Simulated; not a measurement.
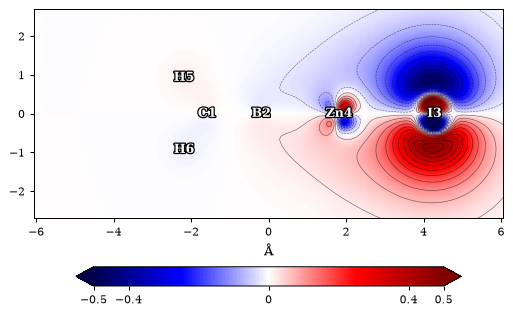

CH2BIZn (SMILES C=[B][Zn][I]). The HOMO−1 on the molecular plane (values in Å⁻³ᐟ²; the overall sign is arbitrary).

Geometry: BLYP-D3(BJ)/def2-SVP; core potentials replace the inner electrons of I.

The calculation used isolated molecule in a Gaussian basis; Kohn-Sham density functional theory, functional PBE0.

The calculation's input:

```
basis:
  gaussian:
    orbitals: def2-TZVPD
crystal:
  periodic: [false, false, false]
  atoms:
    - {symbol: C, position_ang: [-0.133099, 1.304036, 0.033860]}
    - {symbol: B, position_ang: [-0.887306, 0.173774, -0.302451]}
    - {symbol: I, position_ang: [-3.291901, -3.435236, -1.377774]}
    - {symbol: Zn, position_ang: [-1.964016, -1.441539, -0.783968]}
    - {symbol: H, position_ang: [-0.178355, 1.778414, 1.030178]}
    - {symbol: H, position_ang: [0.556009, 1.793970, -0.676776]}
hamiltonian:
  xc: {name: PBE0}
output: {forces: true, orbitals: {seedname: orbitals}}
```

Run with:

```sh
dft run input.yaml --threads 1 --pin off --max-ram 2610MiB --events-out events.jsonl --progress --plain --runs-dir runs
```

> What is the character of this orbital?

It lies mainly on I3 (about 90 %) and Zn4 (about 5 %); it is symmetric in the molecular plane (an in-plane orbital: σ, lone-pair or in-plane π type); largely a lone pair of I3. Its energy is −7.72 eV.

Cost: the run behind this (6 atoms in its input) took 16 s of wall time on one thread of Arm Neoverse V1. The host was shared, and the program was a development build.
